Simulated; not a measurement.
**Single-point calculation of GdCu$_{2}$Si$_{2}$**

The run: single-point calculation of GdCu$_{2}$Si$_{2}$ (5 atoms in the cell). Method and program: DFT PBE, scalar-relativistic, plane waves, PAW, spin-polarised.

The structure was built on a prototype by a generator; it need not be a known phase. Figures and captions count atoms from 1; the log counts them from 0 in places.

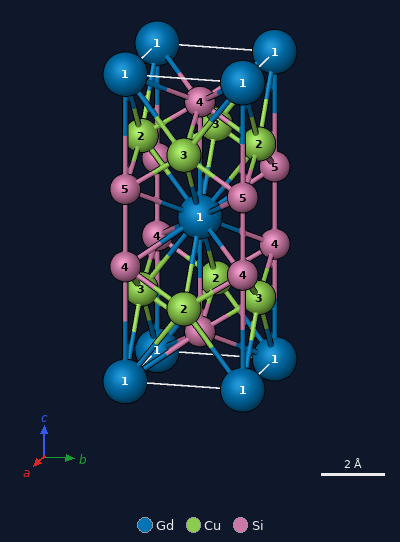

**Figure 1.** The structure as given in the input (ball-and-stick view of the cell 2 times as large as that of the calculation, set on its symmetry axes, seen slightly off an axis; atoms are numbered from 1 in the order of the input). An atom can appear more than once, as a periodic image.

### Input
```yaml
crystal:
  lattice:
    - [-1.9496017, 1.9496017, 5.10564009]
    - [1.9496017, -1.9496017, 5.10564009]
    - [1.9496017, 1.9496017, -5.10564009]
  atoms:
    - { symbol: Gd, position: [0.0, 0.0, 0.0], spin: 7.0 }
    - { symbol: Cu, position: [0.75, 0.25, 0.5] }
    - { symbol: Cu, position: [0.25, 0.75, 0.5] }
    - { symbol: Si, position: [0.374, 0.374, 0.0] }
    - { symbol: Si, position: [0.626, 0.626, 0.0] }
basis:
  ecutwfc: 420
kpoints:
  mp_grid: { grid: [6, 6, 6] }
hamiltonian:
  xc: pbe
scf:
  occupations: { method: gaussian, width: 0.1 }
  lower_state_search: "off"
output:
  forces: true
  stress: true
  eigenvalues: true
  populations: true
  hubbard: { sites: [{ species: Gd, l: f }] }
magnetization:
  spin_polarized: true
```

Command:
```bash
dft run input.yaml --threads 8 --pin off --max-ram 14336MiB --backend cpu --events-out ev --progress --plain --runs-dir out
```

### What the program printed
```
basis.fft_grid_basis auto: the FFT boxes are laid along the combinations [[1, 0, 1], [0, 1, 1], [0, 0, 1]] of the cell's own vectors, 3.899, 3.899 and 5.803 Å long. The dense box has 27×27×40 points. Along the cell's own vectors, as sized, it would have 40×40×40, 2.19 times as many. Of the 16 symmetry operations that the crystal satisfies within crystal.symmetry.tolerance (time reversal apart; of a slab, those that keep its plane) the dense box along the cell's own vectors carries 16, and the one as laid loses 12 of those. basis.fft_grid_basis: typed keeps the cell's own vectors: state it where this run's energies or levels are differenced outside the engine with another run's, or held beside a run that keeps those vectors.
Gd: projections on atomic orbitals take those of the free atom [Kr 4d10] 4f7 5s2 5p6 5d1 6s2, of charge +0.00 (hamiltonian.pseudopotentials.projection_atoms); the dataset's partial waves leave at most 2.5e-4 of an orbital's norm unspanned inside its sphere
Engine: dft, x86_64-unknown-linux-gnu
Pseudopotentials: kind: paw
Pseudopotential: Gd, paw, valence charge 18, recommended cutoff 420 eV (normal), Gd.paw
Pseudopotential: Cu, paw, valence charge 19, recommended cutoff 420 eV (normal), Cu.paw
Pseudopotential: Si, paw, valence charge 4, recommended cutoff 420 eV (normal), Si.paw
Functional definition: PBE
  parameter kappa = 0.804
  parameter beta = 0.06672455060314922
  exchange = pbe_x(kappa = kappa, mu = beta*pi^2/3)
  correlation = pbe_c(beta = beta)
Crystal: 5 atoms, lattice volume = 77.625 Å³
Basis set: ecut = 420 eV, 1549 PW (Γ), FFT grids on a1+a3, a2+a3, a3, exchange–correlation on 54×54×80 points (8 copies of the dense FFT grid, shifted against one another)
Bands: 43, of which v1, the nominal top of the filled ones, is band 32 counted from 1 (31 counted from 0)
Symmetry: 16 space group operations
Space group: I4/mmm (ITA 139), of the structure as read, at distance tolerance 4.3e-5 Å
Magnetic group: BNS 139.531 (UNI 1191), of the structure as read, at distance tolerance 4.3e-5 Å
k-points: 30 of 216
Non-local potential: Gd, projectors of the file, l = 0: 3, l = 1: 2, l = 2: 2, l = 3: 3
Non-local potential: Cu, projectors of the file, l = 0: 3, l = 1: 2, l = 2: 3, l = 3: 1
Non-local potential: Si, projectors of the file, l = 0: 2, l = 1: 2, l = 2: 2
PAW form: soft (Blöchl's): semilocal exchange-correlation on the pseudo side does not see the compensation charge
PAW one-centre angular grid: Gd, 590 points (default); XC on 64 Gauss nodes
PAW one-centre angular grid: Cu, 590 points (default); XC on 64 Gauss nodes
PAW one-centre angular grid: Si, 110 points (default); XC on 64 Gauss nodes
Initial density: superposition of atomic densities (chi_scale 0.1, normalization cell, long waves kept (reshape's long-wave potential 0.00 eV rms))
Starting moments: Σ|m| = 7 μB on 1 of 5 sites
Initial wavefunctions: pseudopotential atomic-orbital guess
Functional: x = pbe(κ = 0.804, μ = 0.2195149727645171), c = pbe(β = 0.06672455060314922)
SCF iter   1: F=—  HF=-23892.448438 eV  |F-HF|=—  |Δ(HF+E_count)|=         —  Δρ=7.28e-1 (↑5.39e-1 ↓7.28e-1)  dr2=1.30e3  dr2_m=2.50e1  M=0.873 μB ∫|m|=1.116 μB  β_m=0.02  ethr=3.10e-3  ⟨swp⟩=6.5  Hψ=9804  notcnv=0
Mixer restart at iter 1: flushing history
preconditioner: auto → Kerker (q_TF=auto, 2.642 Å⁻¹)  [metal: Δε(μ)=0.010 eV  Ē_g=8.767 eV  σ=0.100 eV  W_gap=0.06  n_scr=32 (ndim 8)  ℏωp=28.6 eV  f_vac=0.000  D(μ)=5.92/eV (n_scr^D=78)]
spin=Collinear: Kerker preconditioning applied to the charge; magnetization (m = ρ↑ − ρ↓) channel mixes plain (no charge-response kernel on spin).
SCF iter   2: F=—  HF=-23867.964041 eV  |F-HF|=—  |Δ(HF+E_count)|=    2.45e1  Δρ=4.31e-1 (↑3.71e-1 ↓4.31e-1)  dr2=5.30e2  dr2_m=4.14e0  M=3.232 μB ∫|m|=3.373 μB  β_m=0.04  ethr=3.10e-3  ⟨swp⟩=3.4  Hψ=5548  notcnv=0  defer=185
Mixer restart at iter 2: flushing history
SCF iter   3: F=—  HF=-23860.534969 eV  |F-HF|=—  |Δ(HF+E_count)|=    7.43e0  Δρ=2.35e-1 (↑1.68e-1 ↓2.35e-1)  dr2=4.27e1  dr2_m=1.91e1  M=7.254 μB ∫|m|=7.483 μB  β_m=0.12  ethr=3.10e-3  ⟨swp⟩=4.1  Hψ=5799  notcnv=0  defer=174
Mixer restart at iter 3: flushing history
SCF iter   4: F=—  HF=-23859.205566 eV  |F-HF|=—  |Δ(HF+E_count)|=    1.33e0  Δρ=2.08e-1 (↑1.46e-1 ↓2.08e-1)  dr2=3.12e1  dr2_m=1.55e1  M=7.232 μB ∫|m|=7.458 μB  β_m=0.19  ethr=3.10e-3  ⟨swp⟩=2.1  Hψ=3496  notcnv=0  defer=209
Mixer restart at iter 4: flushing history
SCF iter   5: F=—  HF=-23857.632049 eV  |F-HF|=—  |Δ(HF+E_count)|=    1.57e0  Δρ=1.72e-1 (↑1.16e-1 ↓1.72e-1)  dr2=1.99e1  dr2_m=1.09e1  M=7.205 μB ∫|m|=7.418 μB  β_m=0.32  ethr=3.10e-3  ⟨swp⟩=2.3  Hψ=3652  notcnv=0  defer=211
Mixer restart at iter 5: flushing history
SCF iter   6: F=—  HF=-23855.907433 eV  |F-HF|=—  |Δ(HF+E_count)|=    1.72e0  Δρ=1.23e-1 (↑7.91e-2 ↓1.23e-1)  dr2=1.02e1  dr2_m=5.60e0  M=7.106 μB ∫|m|=7.348 μB  β_m=0.59  ethr=3.10e-3  ⟨swp⟩=2.5  Hψ=4720  notcnv=0  defer=229
Mixer restart at iter 6: flushing history
SCF iter   7: F=—  HF=-23854.270423 eV  |F-HF|=—  |Δ(HF+E_count)|=    1.64e0  Δρ=6.02e-2 (↑3.64e-2 ↓6.02e-2)  dr2=4.32e0  dr2_m=1.14e0  M=7.024 μB ∫|m|=7.222 μB  β_m=1.00  ethr=3.10e-3  ⟨swp⟩=2.7  Hψ=4556  notcnv=0  defer=231
SCF iter   8: F=—  HF=-23854.019040 eV  |F-HF|=—  |Δ(HF+E_count)|=   2.51e-1  Δρ=1.92e-2 (↑1.56e-2 ↓1.92e-2)  dr2=1.60e0  dr2_m=1.09e-2  M=7.003 μB ∫|m|=7.154 μB  β_m=0.30  ethr=3.10e-3  ⟨swp⟩=2.1  Hψ=4302  notcnv=0  defer=239
Mixer restart at iter 8: flushing history
spin-set hold released at iteration 8 (site moments contracting): the magnetisation degrees of freedom join the quasi-Newton model from the next iteration; the mixer history was flushed
SCF iter   9: F=—  HF=-23855.479912 eV  |F-HF|=—  |Δ(HF+E_count)|=    1.46e0  Δρ=1.42e-2 (↑9.69e-3 ↓1.42e-2)  dr2=4.45e-1  dr2_m=1.50e-2  M=7.037 μB ∫|m|=7.181 μB  β_m=0.65  ethr=2.50e-3  ⟨swp⟩=2.1  Hψ=3563  notcnv=0  defer=235
SCF iter  10: F=—  HF=-23858.114098 eV  |F-HF|=—  |Δ(HF+E_count)|=    2.63e0  Δρ=5.48e-2 (↑5.15e-2 ↓5.48e-2)  dr2=6.25e0  dr2_m=3.05e-2  M=6.952 μB ∫|m|=7.083 μB  β_m=0.47  ethr=6.96e-4  ⟨swp⟩=3.3  Hψ=6334  notcnv=0  defer=232
SCF iter  11: F=—  HF=-23856.999914 eV  |F-HF|=—  |Δ(HF+E_count)|=    1.11e0  Δρ=9.34e-3 (↑8.62e-3 ↓9.34e-3)  dr2=1.67e-1  dr2_m=5.82e-4  M=7.040 μB ∫|m|=7.194 μB  β_m=0.59  ethr=6.96e-4  ⟨swp⟩=3.3  Hψ=6169  notcnv=0  defer=194
SCF iter  12: F=—  HF=-23856.984867 eV  |F-HF|=—  |Δ(HF+E_count)|=   1.50e-2  Δρ=4.86e-3 (↑4.83e-3 ↓4.86e-3)  dr2=4.68e-2  dr2_m=1.38e-4  M=7.028 μB ∫|m|=7.176 μB  β_m=0.58  ethr=2.60e-4  ⟨swp⟩=1.6  Hψ=3344  notcnv=0  defer=213
SCF iter  13: F=—  HF=-23856.975090 eV  |F-HF|=—  |Δ(HF+E_count)|=   9.78e-3  Δρ=9.33e-4 (↑5.96e-4 ↓9.33e-4)  dr2=2.80e-3  dr2_m=4.81e-5  M=7.031 μB ∫|m|=7.179 μB  β_m=0.61  ethr=7.31e-5  ⟨swp⟩=2.0  Hψ=3727  notcnv=0  defer=213
SCF iter  14: F=—  HF=-23856.974761 eV  |F-HF|=—  |Δ(HF+E_count)|=   3.29e-4  Δρ=6.17e-4 (↑5.56e-4 ↓6.17e-4)  dr2=1.06e-3  dr2_m=2.36e-6  M=7.028 μB ∫|m|=7.174 μB  β_m=0.80  ethr=4.38e-6  ⟨swp⟩=2.0  Hψ=3998  notcnv=0  defer=213
SCF iter  15: F=—  HF=-23856.975038 eV  |F-HF|=—  |Δ(HF+E_count)|=   2.78e-4  Δρ=4.03e-4 (↑3.87e-4 ↓4.03e-4)  dr2=5.49e-4  dr2_m=9.02e-7  M=7.027 μB ∫|m|=7.172 μB  β_m=0.76  ethr=1.65e-6  ⟨swp⟩=2.3  Hψ=3629  notcnv=0  defer=213
SCF iter  16: F=—  HF=-23856.974934 eV  |F-HF|=—  |Δ(HF+E_count)|=   1.04e-4  Δρ=1.06e-4 (↑7.43e-5 ↓1.06e-4)  dr2=3.50e-5  dr2_m=7.11e-7  M=7.026 μB ∫|m|=7.172 μB  β_m=0.81  ethr=8.58e-7  ⟨swp⟩=2.2  Hψ=3189  notcnv=0  defer=213
SCF iter  17: F=—  HF=-23856.974925 eV  |F-HF|=—  |Δ(HF+E_count)|=   8.68e-6  Δρ=2.84e-5 (↑9.59e-6 ↓2.84e-5)  dr2=5.44e-7  dr2_m=1.36e-7  M=7.026 μB ∫|m|=7.172 μB  β_m=0.86  ethr=5.47e-8  ⟨swp⟩=2.1  Hψ=3695  notcnv=0  defer=216
SCF iter  18: F=—  HF=-23856.974926 eV  |F-HF|=—  |Δ(HF+E_count)|=   2.93e-7  Δρ=1.15e-5 (↑8.92e-6 ↓1.15e-5)  dr2=2.07e-7  dr2_m=1.00e-8  M=7.026 μB ∫|m|=7.172 μB  β_m=0.93  ethr=8.50e-10  ⟨swp⟩=2.0  Hψ=4039  notcnv=0  defer=216
SCF iter  19: F=-23856.974926 eV  HF=-23856.974926 eV  |F-HF|=2.21e-9  |Δ(HF+E_count)|=   9.39e-9  Δρ=1.17e-6 (↑1.17e-6 ↓1.12e-6)  dr2=2.99e-9  dr2_m=3.73e-10  M=7.026 μB ∫|m|=7.172 μB  ethr=1.56e-10  ⟨swp⟩=11.1  Hψ=11325  notcnv=0
SCF 1 converged in 19 iterations: F = -23856.974926 eV  dr2 = 2.99e-9
  greatest PAW one-centre occupation: 1.000 electrons in one spin orbital (limit 2), on the Cu atom at site 2 (counted from 0), in its partial waves of l = 0
```

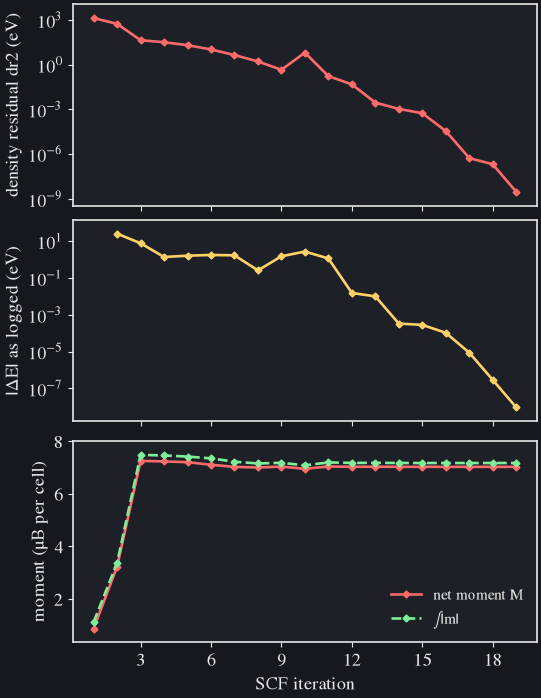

**Figure 2.** Convergence of the self-consistent field: density residual dr2, size of the energy change and magnetic moment against the SCF iteration. The residual comes down, with one marked jump up, by a factor of about 15, at step 10. The net moment goes from 0.9 to 7.0 μB per cell.

```
SCF converged after 19 iterations
Magnetization: 7.0265 μB (35.5132 up, 28.4868 down)
Absolute magnetization: 7.1818 μB (∫|ρ↑−ρ↓|, with the PAW one-centre terms)
Spin contamination: 0.0399 ħ² per cell (⟨S²⟩ above its minimum at these occupations)
Per-site moments (μB) at R_I (Å): [(6.9737448532984505, 1.2550639041053089), (-0.004309282639141045, 0.9589366165824444), (-0.004309282639140966, 0.9589366165824444), (-0.016471600211053206, 0.9589366165824444), (-0.016471600211053046, 0.9589366165824447)]
Free energy (F): -23856.974926 eV
Harris-Foulkes:  -23856.974926 eV  (|F-HF|=2.21e-9)
Internal energy: -23856.968803 eV  (E = F + TS)
E sigma→0 (E₀):  -23856.971864 eV
Entropy (-TS):   -0.006123 eV (-1.225 meV/atom)
Fermi energy:    14.284818 eV
--- Per-component energies (eV) ---
  E_band       = -767.007069
  E_kinetic    = 1090.529347
  E_local      = -12542.826188  (includes V_loc(G=0)·N_el)
  E_nonlocal   = 1108.822824
  E_hartree    = 5579.108469
  E_xc         = -528.985289
  E_vxc        = -585.992758  (∫ρ·V_xc dr)
  E_paw        = -10791.381580  (= ΣΔE_a)
  E_vpaw       = -995.760115  (= ΣTr[D̂ρ^β])
  E_aug_tail   = 0.000619  (compensation charges beyond the density's cutoff)
  E_ewald      = -7772.237004
  E_smearing   = -0.006123  (= −TS)
  E_closure    = -0.000000  (closes the sum)
  Σ components = -23856.974926   (vs F -23856.974926, Δ=0.00e0)
--- Forces (eV/Å), atoms counted from 1 ---
  atom   1  Gd    -0.00000000     0.00000000    -0.00000000
  atom   2  Cu    -0.00000000     0.00000000     0.00000000
  atom   3  Cu    -0.00000000    -0.00000000     0.00000000
  atom   4  Si     0.00000000     0.00000000     1.44276842
  atom   5  Si     0.00000000    -0.00000000    -1.44276842
  max |Σ_I F_I| component: 6.66e-16 eV/Å
--- Stress (GPa, compression-positive) ---
        8.507833      -0.000000      -0.000000
       -0.000000       8.507833      -0.000000
       -0.000000       0.000000      -1.910818
  P = ⅓ Tr σ = 5.0349 GPa (50.349 kbar)
--- Band table (eV; the first three rows and the last of 60) ---
  k-point 0 ↑: bands = ["-99.2191", "-99.2162", "-56.5911", "-56.5873", "-56.5806", "-56.5806", "-56.5597", "-56.5597", "-30.3601", "-7.8683", "-7.7342", "-7.7342", "3.0763", "7.0149", "8.0834", "9.6303", "9.6303", "9.7969", "9.9784", "10.0448", "10.0605", "10.0605", "10.0931", "10.2156", "10.2156", "10.4552", "10.6761", "10.6761", "10.9097", "11.1263", "11.1267", "11.6026", "12.4326", "12.4326", "13.3887", "15.8095", "15.8095", "17.0093", "17.1772", "18.1630", "18.4789", "19.2062", "19.4009"]
  k-point 1 ↑: bands = ["-99.2187", "-99.2165", "-56.5907", "-56.5878", "-56.5811", "-56.5749", "-56.5654", "-56.5592", "-30.3559", "-7.8548", "-7.7919", "-7.7802", "3.6235", "6.9409", "8.4866", "9.3557", "9.7818", "9.8700", "9.9144", "10.0043", "10.0530", "10.0709", "10.0803", "10.1862", "10.2031", "10.2219", "10.3367", "10.7890", "10.9819", "10.9865", "11.0933", "11.1734", "12.2881", "12.3991", "12.9893", "13.7193", "16.9699", "17.3463", "17.9274", "18.4891", "18.7712", "19.6519", "19.9681"]
  k-point 2 ↑: bands = ["-99.2180", "-99.2173", "-56.5897", "-56.5887", "-56.5822", "-56.5769", "-56.5636", "-56.5583", "-30.3478", "-7.8841", "-7.8709", "-7.8295", "4.7953", "6.9283", "8.3360", "8.8128", "9.7470", "9.9677", "10.0389", "10.0675", "10.0730", "10.0872", "10.0929", "10.1085", "10.2705", "10.2765", "10.2783", "10.5333", "10.7965", "10.8017", "10.9158", "11.1767", "11.8969", "12.1883", "12.4710", "13.0684", "16.7147", "17.2409", "17.6292", "18.6849", "18.8063", "18.9037", "19.1880"]
  k-point 29 ↓: bands = ["-99.2190", "-99.2161", "-56.5867", "-56.5831", "-56.5831", "-56.5829", "-56.5622", "-56.5622", "-27.2963", "-5.7066", "-5.4971", "-5.4971", "4.3315", "4.7849", "8.8978", "9.6588", "9.6588", "9.8049", "10.0724", "10.5614", "10.6031", "10.6031", "11.1263", "11.6016", "12.7740", "12.7740", "13.6194", "14.0601", "14.9928", "15.0633", "15.1628", "15.1628", "15.2710", "15.4921", "15.4921", "16.4074", "16.4074", "16.9492", "16.9656", "17.9284", "19.3244", "19.6463", "19.6463"]
--- Löwdin populations: 5 sites ---
  site symbol       q [e]    m [muB]
     0     Gd     17.9529     7.1203
     1     Cu     18.2993    -0.0058
     2     Cu     18.2993    -0.0058
     3     Si      4.5178    -0.0397
     4     Si      4.5178    -0.0397
  spilling = 0.006451 (of n_electrons = 64.000000)
--- Occupation matrices: 1 shell (Löwdin-built; ε = 2.00e-2, provisional) ---
  Gd0 f_4F: site group D4h (4/mmm)
  Gd0 f_4F up     Tr n = 6.9906  λ = 0.997 0.998 0.998 0.999 0.999 0.999 0.999  [7× z3 0.14 Eu(0.57)]
  Gd0 f_4F dn     Tr n = 0.1204  λ = 0.009 0.009 0.014 0.020 0.020 0.024 0.025  [7× z3 0.14 Eu(0.57)]
  Tr n, λ and their labels are of the run-group-symmetrised matrices; stabiliser: 16 of 32 elements of G0×{1,Θ} (closed), max defect 2.8e-15 at τ = 4.2e-3
```

### File populations.tsv
```
# site	symbol	l	j	q_up	q_dn
# orbitals = lowdin
# n_electrons = 64.000000
# spilling = 0.006451
# projection_atom_Gd: [Kr 4d10] 4f7 5s2 5p6 5d1 6s2
0	Gd	0_5S	-	0.983037	0.986005
0	Gd	0_6S	-	0.216347	0.202220
0	Gd	1_5P	-	2.992908	2.987576
0	Gd	2_5D	-	1.353699	1.120132
0	Gd	3_4F	-	6.990612	0.120370
1	Cu	0_3S	-	0.994462	0.994443
1	Cu	0_4S	-	0.315769	0.321580
1	Cu	1_3P	-	2.998249	2.998227
1	Cu	2_3D	-	4.838266	4.838340
2	Cu	0_3S	-	0.994462	0.994443
2	Cu	0_4S	-	0.315769	0.321580
2	Cu	1_3P	-	2.998249	2.998227
2	Cu	2_3D	-	4.838266	4.838340
3	Si	0_3S	-	0.652098	0.661730
3	Si	1_3P	-	1.586954	1.616990
4	Si	0_3S	-	0.652098	0.661730
4	Si	1_3P	-	1.586954	1.616990
```

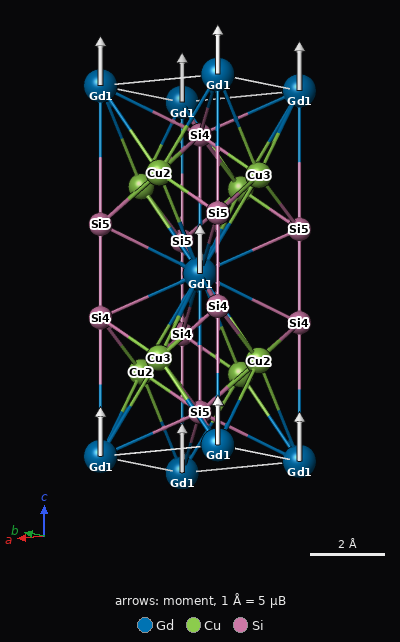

**Figure 3.** Magnetic moments of the sites as white arrows (ball-and-stick view of the cell 2 times as large as that of the calculation, set on its symmetry axes, seen at an oblique angle; atoms are numbered from 1 in the order of the input); small moments hardly show. The run is collinear, so the axis drawn is arbitrary. Site moments: Gd1 (6.97 μB). They are counted near the atoms and needn't add up to the moment of the cell.

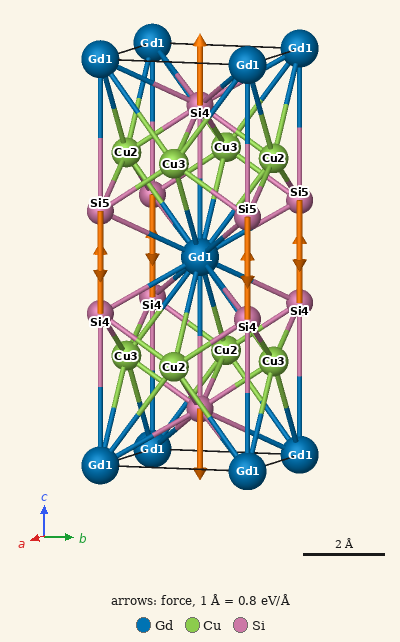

**Figure 4.** Forces on the atoms as orange arrows (ball-and-stick view of the cell 2 times as large as that of the calculation, set on its symmetry axes, seen slightly off an axis; atoms are numbered from 1 in the order of the input). The largest act on Si4, Si5 (1.44 eV/Å). The geometry is not a stationary point of this energy.

### Summary

```json
{"quantity": "outcome", "value": "converged"}
{"quantity": "space group (tolerance 0.01 Å)", "value": "I4/mmm (139)"}
{"quantity": "electrons treated", "value": "64"}
{"quantity": "free energy", "value": "−23856.9749 eV"}
{"quantity": "Fermi energy", "value": "14.285 eV"}
{"quantity": "gap on the k-point mesh", "value": "none (metallic)"}
{"quantity": "net moment of the cell", "value": "7.03 μB"}
{"quantity": "integrated absolute moment", "value": "7.18 μB"}
{"quantity": "pressure", "value": "5.03 GPa"}
{"quantity": "largest force (length of the vector)", "value": "1.443 eV/Å"}
{"quantity": "hardware", "value": "8 threads of AMD EPYC 7571, 64 GiB of memory available, shared host"}
{"quantity": "wall time", "value": "7.9 s (CPU time 53 s)"}
{"quantity": "peak memory", "value": "0.69 GiB"}
```

### Notes

The electronic state found may not be the lowest one.
